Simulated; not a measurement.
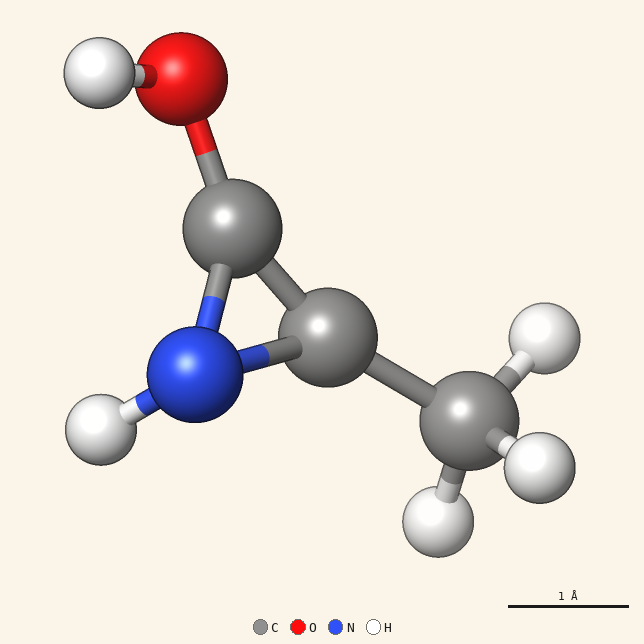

The picture shows the input geometry.

Input:

```yaml
crystal:
  periodic: [false, false, false]
  atoms:
    - {symbol: C, position_ang: [-0.284834, -0.933146, -1.326154]}
    - {symbol: C, position_ang: [0.035838, -0.136298, -0.150958]}
    - {symbol: C, position_ang: [0.144877, 0.263458, 1.051159]}
    - {symbol: O, position_ang: [0.222784, 0.064107, 2.354425]}
    - {symbol: N, position_ang: [0.000012, 1.410209, 0.197610]}
    - {symbol: H, position_ang: [-1.238415, -0.609048, -1.757047]}
    - {symbol: H, position_ang: [-0.368788, -1.986700, -1.051513]}
    - {symbol: H, position_ang: [0.479435, -0.843088, -2.104001]}
    - {symbol: H, position_ang: [0.161526, 0.923335, 2.788355]}
    - {symbol: H, position_ang: [0.930665, 1.795973, 0.001224]}
basis:
  gaussian: {orbitals: "6-31G*"}
hamiltonian: {xc: {name: BLYP}, dispersion: d3bjatm}
md: {timestep: 1 fs, n_steps: 50, ensemble: nvt_langevin, temperature: 300, initial_velocities: maxwell_boltzmann, friction: 0.01, seed: 304}
```

It was started with:

```sh
dft run in.yaml --threads 2 --pin off --events-out ev --progress --plain --max-ram 4352MiB
```

Result (its end):

```
mean field -6723.18808271 eV, -247.0726048991 hartree, gradient 2.1e-5 eV, S^2 0.000000; 0 other end points of the search recorded, 0 dependent functions left out
the calculation of the forces begins
reference -6723.18833446 eV, -247.0726141506 hartree; 19, 19 occupied and 66, 66 virtual orbitals, 1028 factors
1028 factors; their error is unknown
mean field -6723.18808271 eV, -247.0726048991 hartree, gradient 2.1e-5 eV, S^2 0.000000; 1 other end points of the search recorded, 0 dependent functions left out
the calculation of the forces begins
reference -6723.18833446 eV, -247.0726141506 hartree; 19, 19 occupied and 66, 66 virtual orbitals, 1028 factors
md step    50: t =    50.00 fs  T =   215.7 K  F+E_penalty+E_count = -6723.53557478 eV  E_kin = 0.278845 eV  (51 SCF iters, 3 dispersion substeps)
Total energy: -6723.53582653 eV, -247.0853842487 hartree
Atom 0 at    -0.264008    -0.825951    -1.331598 Å, force     1.656828     0.146987    -0.711704 eV/Å
Atom 1 at    -0.056998    -0.065816    -0.131451 Å, force     0.468206     0.229319    -0.499363 eV/Å
Atom 2 at     0.105219     0.369126     1.047229 Å, force    -0.238271    -0.334121     1.777572 eV/Å
Atom 3 at     0.071398    -0.065511     2.348961 Å, force     0.476136     2.012683     0.728289 eV/Å
Atom 4 at     0.247590     1.571026     0.239556 Å, force     0.925846     0.393970     0.593188 eV/Å
Atom 5 at    -1.285987    -0.729097    -1.638566 Å, force    -0.980455    -0.117753    -0.802141 eV/Å
Atom 6 at    -0.000767    -1.885655    -1.146247 Å, force    -0.142391     0.025017    -0.230540 eV/Å
Atom 7 at     0.447184    -0.397922    -2.113435 Å, force    -0.820133    -0.647790     0.353066 eV/Å
Atom 8 at     0.244590     0.760192     2.936015 Å, force    -0.321183    -1.323593    -0.904261 eV/Å
Atom 9 at     1.318489     1.773095     0.208124 Å, force    -1.024586    -0.384718    -0.304106 eV/Å
Dipole moment:     0.233923    -0.141904     0.075237 e Å
```

The calculation finished and met its thresholds.

The run behind this (10 atoms in its input) needed 25 s of wall time on 2 threads of AMD EPYC 9R45. The host was shared, and the program was a development build.
